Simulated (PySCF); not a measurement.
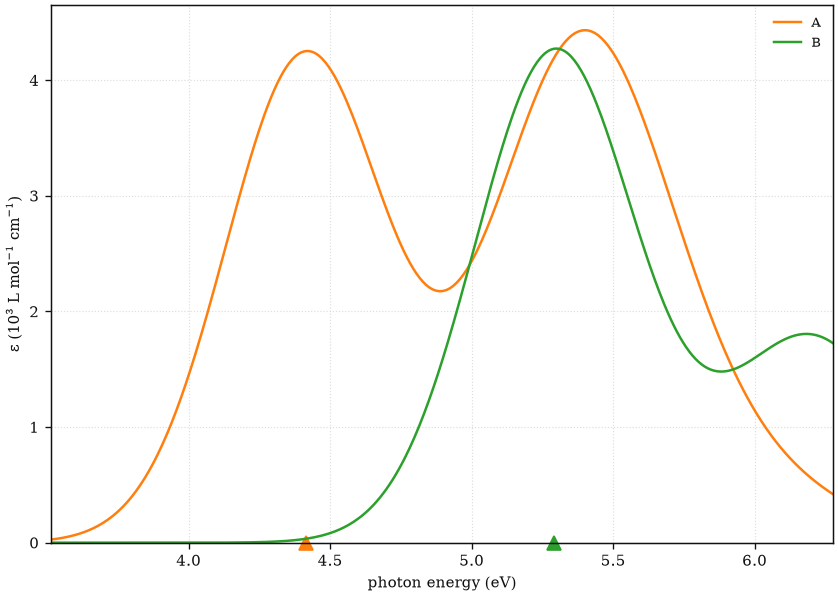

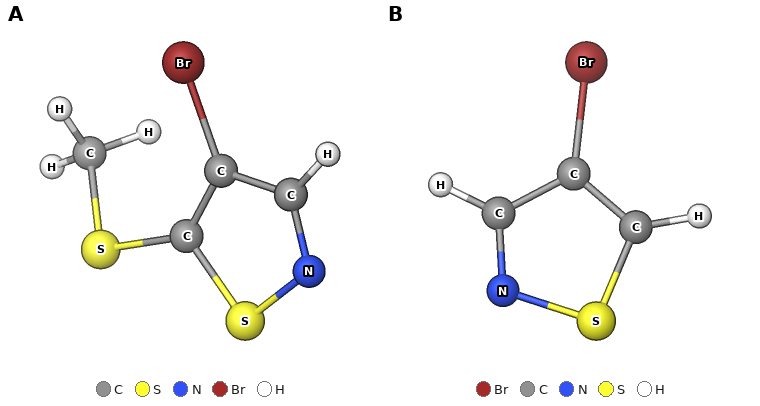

Related molecules: A is C₄H₄BrNS₂, SMILES CSc1sncc1Br; B is C₃H₂BrNS, SMILES Brc1cnsc1. Vertical TDDFT absorption, PBE0/def2-SVPD with PySCF, at a GFN2-xTB geometry (no frequency check); Gaussians of 1/e half-width 0.40 eV, triangles mark S1, and the range ends where the computed states of one molecule run out.

How does the lowest singlet move?

A: 4.41 eV (f = 0.104, mainly HOMO → LUMO (94 %)); B: 5.29 eV (f = 0.103, mainly HOMO → LUMO (95 %)). From A to B it shifts 0.88 eV to the blue.

And the brightest state of each within the range drawn?

A: S1 at 4.41 eV, f = 0.10; B: S1 at 5.29 eV, f = 0.10.

Limits of at least one run: core orbitals are frozen in the response; one conformer of a flexible molecule; spin-orbit coupling is left out, and with Br it can shift these levels and split any degenerate set; the tight-binding geometry is rougher than a DFT one and adds to the error.

Run times: of two timed runs behind this (TDDFT PBE0/def2-SVPD; inputs of 8 to 12 atoms), the shorter took 49 s of wall time and the longer 1.8 min, on one thread of Intel Xeon at 2.5 GHz. The hosts were shared with other jobs, which can slow a run.
